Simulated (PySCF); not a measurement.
# C2H6OSSi: the cost of one run

Computed with PySCF 2.14.0, with density-fitted response routines of our own, on a single molecule in the gas phase. Atoms are numbered from 0 throughout.

## (1) The starting structure

11 atoms, charge 0, multiplicity 1; geometry from: GFN2-xTB. The atoms were then displaced at random by about 0.01 Å, so the start is not that level's minimum.

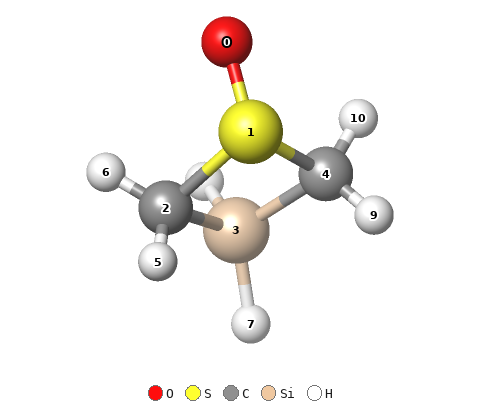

As it starts; oxygen red, sulfur yellow, carbon grey, silicon light orange, hydrogen white, atoms numbered.

## (2) Relaxing the molecule at PBE0-D3(BJ)/def2-SVP

What the job is given:

```
{"job": {"xc": "PBE0", "basis": "def2-SVP", "d3": "d3bj", "grid": 1, "shake": 0.01, "kind": "geom"}, "charge": 0, "multiplicity": 1}
O      0.240940    -1.855450     1.517380
S      0.297670    -1.527800     0.084710
C     -1.205480    -0.467390    -0.319910
Si    -0.196760     1.168050    -0.086830
C      1.306420     0.039460    -0.066280
H     -1.510530    -0.693140    -1.324490
H     -1.980640    -0.697230     0.378200
H     -0.281780     2.067200    -1.242720
H     -0.494540     1.825780     1.213260
H      1.883570    -0.003140    -0.964420
H      1.979250     0.117820     0.795430
```

On the command line:

```console
> OMP_NUM_THREADS=1 python probes_run.py task.json out
```

This one command runs all jobs of the session in turn.

**Question.** How long does this first job take on 1 thread of Arm Neoverse V1, shared host, and how much memory does it need?

About 54 s, with a peak of 0.46 GiB.
